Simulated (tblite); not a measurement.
Run report: C2H5F3SSi, geometry relaxation

C2H5F3SSi, computed with GFN2-xTB geometry optimisation, gas phase (tblite 0.8.0).

It belongs to a series of runs on one base structure; here: constitutional isomer.

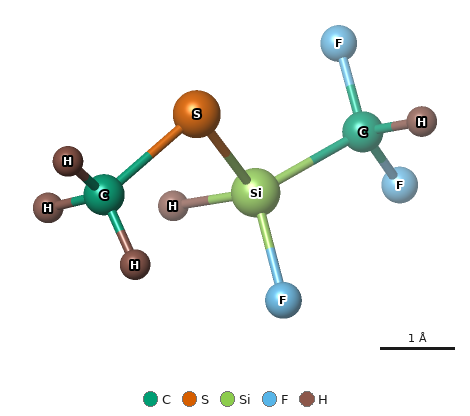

Fig. 1: The input geometry (ball-and-stick view, seen at a tilt). Bond lengths as drawn: C–F 1.36 to 1.37 Å, C–H 1.09 to 1.10 Å, C–S 1.79 Å, C–Si 1.83 Å, F–Si 1.62 Å, H–Si 1.49 Å and S–Si 2.16 Å.

Results in brief:

| quantity | value |
| --- | --- |
| outcome | converged |
| total energy | −709.5190 eV |
| hardware | 1 CPU thread, shared host |
| wall time | 1.7 s |
| peak memory | 0.18 GiB |

Input:
```
{"job": {"kind": "relax", "xc": "GFN2-xTB", "basis": "xTB"}, "charge": 0, "multiplicity": 1}
C     -2.215700     0.451000     1.030200
S     -0.559600    -0.173900     1.292100
Si     0.472900     0.397400    -0.515300
F     -0.437000    -0.152300    -1.736500
C      2.158100    -0.301800    -0.590200
F      2.768500     0.051400    -1.765400
F      2.941700     0.207700     0.394800
H     -2.835900     0.224300     1.906600
H     -2.206900     1.536500     0.901400
H     -2.682600    -0.013700     0.156600
H      0.420700     1.886900    -0.578200
H      2.177000    -1.393600    -0.522200
```

The first line tells a small driver script what to run in tblite; the rest is the geometry in Å.

Launched with:
```bash
OMP_NUM_THREADS=1 python <driver script> task.json out
```

Output:
```
step      E/eV     max force
  0    -709.29553    3.459
  1    -709.45053    1.107
  2    -709.47982    0.371
  3    -709.49058    0.299
  4    -709.49729    0.228
  5    -709.50142    0.168
  6    -709.50346    0.144
  7    -709.50514    0.123
  8    -709.50723    0.157
  9    -709.50944    0.152
 10    -709.51075    0.087
 11    -709.51124    0.054
 12    -709.51152    0.051
 13    -709.51187    0.054
 14    -709.51221    0.058
 15    -709.51244    0.038
 16    -709.51256    0.031
 17    -709.51265    0.026
 18    -709.51276    0.033
 19    -709.51287    0.041
 20    -709.51300    0.036
 21    -709.51316    0.033
 22    -709.51336    0.050
 23    -709.51363    0.060
 24    -709.51396    0.055
 25    -709.51430    0.054
 26    -709.51458    0.049
 27    -709.51479    0.047
 28    -709.51500    0.045
 29    -709.51528    0.047
 30    -709.51563    0.051
 31    -709.51596    0.045
 32    -709.51621    0.053
 33    -709.51641    0.049
 34    -709.51661    0.042
 35    -709.51687    0.042
 36    -709.51714    0.037
 37    -709.51734    0.037
 38    -709.51749    0.034
 39    -709.51763    0.030
 40    -709.51777    0.027
 41    -709.51789    0.032
 42    -709.51802    0.033
 43    -709.51818    0.034
 44    -709.51837    0.034
 45    -709.51854    0.033
 46    -709.51866    0.030
 47    -709.51874    0.021
 48    -709.51881    0.022
 49    -709.51886    0.014
 50    -709.51888    0.012
 51    -709.51890    0.011
 52    -709.51892    0.011
 53    -709.51894    0.011
 54    -709.51896    0.007
```

Trajectory as extended XYZ (Å, eV, eV/Å), 9 of the 55 frames kept, from step=0 to step=54:
```
12
Properties=species:S:1:pos:R:3:forces:R:3 step=0 energy=-709.29553
C    -2.2157    0.4510    1.0302   -1.0230   0.4290  -0.2640
S    -0.5596   -0.1739    1.2921    0.8050  -0.3330  -0.0210
Si    0.4729    0.3974   -0.5153   -2.9400   1.7210   0.5970
F    -0.4370   -0.1523   -1.7365    0.3240   0.0640   0.0730
C     2.1581   -0.3018   -0.5902    1.6350  -0.4910  -0.3300
F     2.7685    0.0514   -1.7654   -0.0550  -0.1610   0.2010
F     2.9417    0.2077    0.3948    0.0390  -0.1430  -0.0230
H    -2.8359    0.2243    1.9066    0.4160  -0.0610  -0.1760
H    -2.2069    1.5365    0.9014    0.1000  -0.1940  -0.0180
H    -2.6826   -0.0137    0.1566    0.2220   0.0680   0.1380
H     0.4207    1.8869   -0.5782    0.1640  -0.7120  -0.1930
H     2.1770   -1.3936   -0.5222    0.3120  -0.1860   0.0160
12
Properties=species:S:1:pos:R:3:forces:R:3 step=7 energy=-709.50514
C    -2.2351    0.4608    1.0221   -0.0170  -0.0080   0.0040
S    -0.5576   -0.1985    1.3132    0.0790   0.0030  -0.0680
Si    0.3871    0.4486   -0.4764    0.0140   0.0550   0.0420
F    -0.4199   -0.1409   -1.7426    0.0350   0.0640   0.0440
C     2.1546   -0.3079   -0.5899    0.0200  -0.0170   0.0250
F     2.7591    0.0415   -1.7563   -0.1010   0.0500  -0.0500
F     2.9504    0.1900    0.3919    0.0100   0.0290   0.0800
H    -2.8097    0.2124    1.9078   -0.0210   0.0030  -0.0160
H    -2.1972    1.5378    0.8949    0.0220  -0.0320   0.0050
H    -2.6696   -0.0144    0.1491    0.0220   0.0080   0.0020
H     0.4258    1.8920   -0.6177   -0.0210  -0.0690  -0.0840
H     2.2135   -1.4014   -0.5221   -0.0420  -0.0860   0.0160
12
Properties=species:S:1:pos:R:3:forces:R:3 step=14 energy=-709.51221
C    -2.2287    0.4545    1.0216   -0.0070   0.0000   0.0040
S    -0.5481   -0.2028    1.3139   -0.0480   0.0120   0.0310
Si    0.3896    0.4588   -0.4642    0.0260   0.0020  -0.0220
F    -0.4110   -0.1189   -1.7375   -0.0180  -0.0090  -0.0090
C     2.1476   -0.3125   -0.5747    0.0260  -0.0020  -0.0010
F     2.7221    0.0521   -1.7533   -0.0090  -0.0060   0.0060
F     2.9567    0.1829    0.3992   -0.0030  -0.0140   0.0000
H    -2.8124    0.2078    1.9024    0.0140  -0.0110  -0.0190
H    -2.1854    1.5315    0.8977    0.0070  -0.0300   0.0020
H    -2.6600   -0.0161    0.1441    0.0360   0.0090   0.0140
H     0.4231    1.8919   -0.6597    0.0060   0.0210  -0.0100
H     2.2077   -1.4093   -0.5157   -0.0300   0.0280   0.0040
12
Properties=species:S:1:pos:R:3:forces:R:3 step=20 energy=-709.51300
C    -2.2275    0.4524    1.0226    0.0120  -0.0020  -0.0080
S    -0.5474   -0.1971    1.3183    0.0360   0.0020   0.0040
Si    0.3887    0.4630   -0.4647    0.0160   0.0070   0.0030
F    -0.4150   -0.1183   -1.7359    0.0030  -0.0010   0.0210
C     2.1469   -0.3094   -0.5720   -0.0230  -0.0070  -0.0010
F     2.7188    0.0516   -1.7529    0.0080  -0.0110   0.0240
F     2.9614    0.1770    0.4016   -0.0170  -0.0030  -0.0220
H    -2.8143    0.2004    1.8990    0.0000  -0.0040  -0.0120
H    -2.1822    1.5284    0.8999   -0.0240   0.0090   0.0100
H    -2.6477   -0.0173    0.1406   -0.0060  -0.0020  -0.0090
H     0.4259    1.8954   -0.6699   -0.0050   0.0070  -0.0020
H     2.1937   -1.4061   -0.5126    0.0010   0.0050  -0.0080
12
Properties=species:S:1:pos:R:3:forces:R:3 step=27 energy=-709.51479
C    -2.2147    0.4456    1.0186   -0.0200   0.0050  -0.0010
S    -0.5243   -0.1660    1.3339    0.0150   0.0450  -0.0020
Si    0.3924    0.4893   -0.4609   -0.0100  -0.0100  -0.0040
F    -0.4270   -0.1218   -1.7075   -0.0150   0.0150  -0.0080
C     2.1353   -0.3083   -0.5726    0.0040  -0.0030   0.0040
F     2.7247    0.0364   -1.7487   -0.0070   0.0010  -0.0150
F     2.9557    0.1612    0.4034    0.0130  -0.0150   0.0150
H    -2.8127    0.1672    1.8783   -0.0060  -0.0280   0.0200
H    -2.1998    1.5242    0.9146    0.0050   0.0200   0.0010
H    -2.6082   -0.0197    0.1226   -0.0050  -0.0110  -0.0210
H     0.4283    1.9174   -0.6950   -0.0050  -0.0050   0.0080
H     2.1516   -1.4055   -0.5127    0.0310  -0.0130   0.0040
12
Properties=species:S:1:pos:R:3:forces:R:3 step=34 energy=-709.51661
C    -2.2103    0.4416    1.0146    0.0130   0.0010   0.0080
S    -0.5015   -0.1059    1.3534   -0.0130  -0.0040   0.0120
Si    0.3976    0.5089   -0.4629   -0.0300  -0.0090   0.0170
F    -0.4485   -0.1140   -1.6857    0.0010   0.0070  -0.0110
C     2.1288   -0.3148   -0.5720    0.0200  -0.0020  -0.0040
F     2.7251    0.0221   -1.7465    0.0120   0.0160  -0.0270
F     2.9544    0.1374    0.4074    0.0180   0.0180   0.0150
H    -2.8095    0.1217    1.8597   -0.0050   0.0070  -0.0060
H    -2.2265    1.5225    0.9311   -0.0420  -0.0010   0.0030
H    -2.5703   -0.0214    0.1025    0.0120   0.0050   0.0090
H     0.4278    1.9340   -0.7145    0.0250  -0.0070  -0.0120
H     2.1343   -1.4121   -0.5132   -0.0110  -0.0310  -0.0040
12
Properties=species:S:1:pos:R:3:forces:R:3 step=40 energy=-709.51777
C    -2.2097    0.4416    1.0159   -0.0110  -0.0060   0.0000
S    -0.4920   -0.0660    1.3719   -0.0160   0.0130  -0.0100
Si    0.3997    0.5144   -0.4597    0.0190   0.0130  -0.0040
F    -0.4611   -0.1037   -1.6755    0.0120  -0.0120   0.0180
C     2.1291   -0.3206   -0.5734   -0.0130   0.0020  -0.0020
F     2.7268    0.0177   -1.7479   -0.0090  -0.0030   0.0130
F     2.9576    0.1255    0.4077   -0.0090  -0.0070  -0.0180
H    -2.8110    0.0934    1.8481   -0.0090  -0.0010  -0.0030
H    -2.2654    1.5224    0.9436    0.0100  -0.0080   0.0090
H    -2.5409   -0.0210    0.0931   -0.0090  -0.0030   0.0080
H     0.4421    1.9358   -0.7320    0.0260  -0.0060  -0.0040
H     2.1260   -1.4195   -0.5177    0.0090   0.0200  -0.0080
12
Properties=species:S:1:pos:R:3:forces:R:3 step=47 energy=-709.51874
C    -2.2153    0.4380    1.0168   -0.0020  -0.0010  -0.0010
S    -0.4865   -0.0160    1.3882    0.0110  -0.0110   0.0090
Si    0.4067    0.5293   -0.4542    0.0120  -0.0010  -0.0060
F    -0.4674   -0.1047   -1.6517   -0.0040  -0.0070   0.0030
C     2.1252   -0.3248   -0.5757    0.0030   0.0000   0.0040
F     2.7224    0.0144   -1.7503   -0.0080   0.0050   0.0070
F     2.9596    0.1106    0.4048    0.0090  -0.0070  -0.0050
H    -2.8190    0.0593    1.8338    0.0080  -0.0070   0.0130
H    -2.3007    1.5173    0.9623   -0.0120   0.0070  -0.0140
H    -2.5185   -0.0226    0.0840   -0.0160   0.0090  -0.0110
H     0.4788    1.9429   -0.7573    0.0040   0.0050   0.0000
H     2.1159   -1.4235   -0.5267   -0.0040   0.0070   0.0010
12
Properties=species:S:1:pos:R:3:forces:R:3 step=54 energy=-709.51896
C    -2.2182    0.4382    1.0162    0.0010   0.0000   0.0010
S    -0.4886   -0.0164    1.3871    0.0000   0.0040  -0.0010
Si    0.4088    0.5296   -0.4531   -0.0050  -0.0020   0.0050
F    -0.4664   -0.1080   -1.6479    0.0020   0.0010   0.0000
C     2.1267   -0.3243   -0.5747    0.0030   0.0010  -0.0010
F     2.7192    0.0180   -1.7507    0.0040   0.0000  -0.0050
F     2.9652    0.1083    0.4031    0.0050   0.0000   0.0030
H    -2.8173    0.0585    1.8363   -0.0020   0.0010   0.0000
H    -2.3059    1.5176    0.9607    0.0000  -0.0020  -0.0020
H    -2.5252   -0.0213    0.0837   -0.0020   0.0000   0.0010
H     0.4862    1.9424   -0.7588   -0.0040   0.0040   0.0000
H     2.1168   -1.4227   -0.5279   -0.0010  -0.0050  -0.0020
```

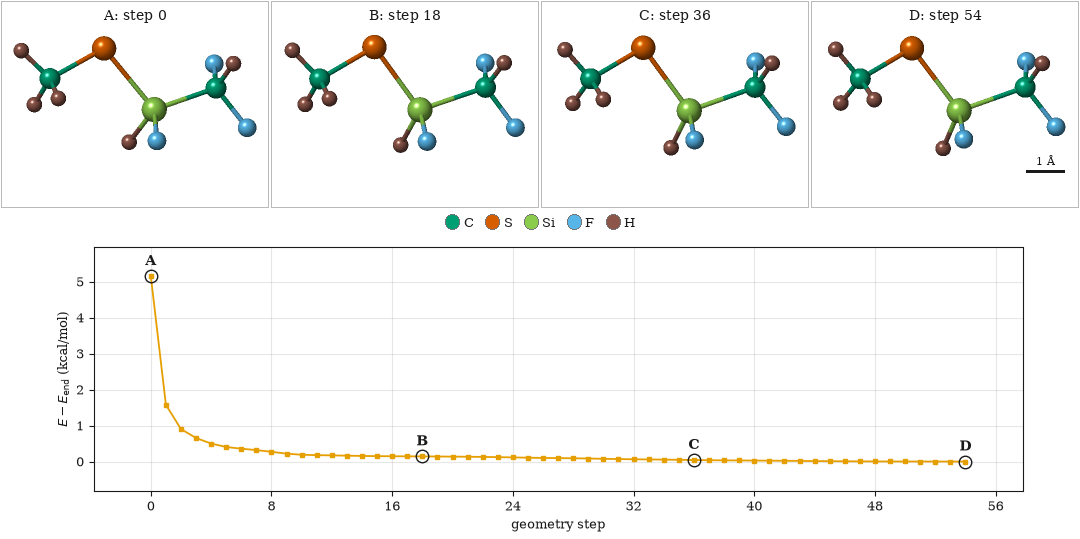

Fig. 2: Frames of the relaxation (ball-and-stick view, seen at a tilt) above the curves, on which the letters mark them (steps are counted from 0).

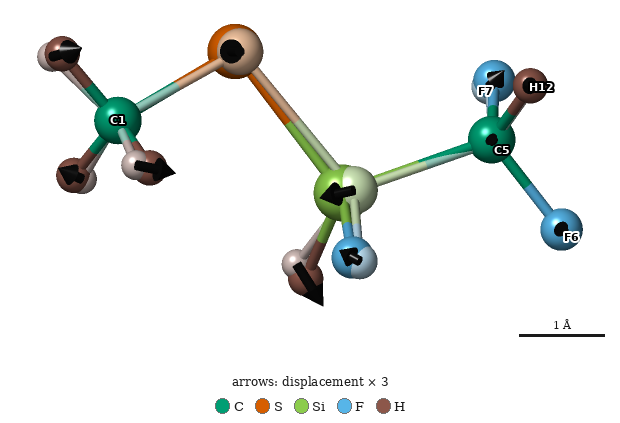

Fig. 3: Start (faint) and end (solid) with the displacements as black arrows, magnified 3 times (ball-and-stick view, seen at a tilt). The two geometries are laid on each other by the best rigid fit. After 54 geometry steps the energy has fallen by 5.15 kcal/mol. The largest force component goes from 2.9 to 0.005 eV/Å. The largest moves after the best rigid fit, 0.20 Å, are those of S2 and H11. By element the largest moves are H 0.20 Å, S 0.20 Å, Si 0.16 Å, F 0.10 Å, C 0.04 Å. Among the contacts that change: Si3–C5 1.826 → 1.922 Å, Si3–H11 1.492 → 1.448 Å, S2–Si3 2.159 → 2.119 Å, C1–S2 1.789 → 1.826 Å. Among the angles that change: S2–Si3–H11 106.4° → 117.2°, F4–Si3–C5 111.0° → 105.2°, C1–S2–Si3 103.2° → 99.2°. (Atoms are counted from 1 in the order of the input.)

Hardware used: one thread of Intel Xeon at 2.5 GHz. The machine was shared with other jobs.
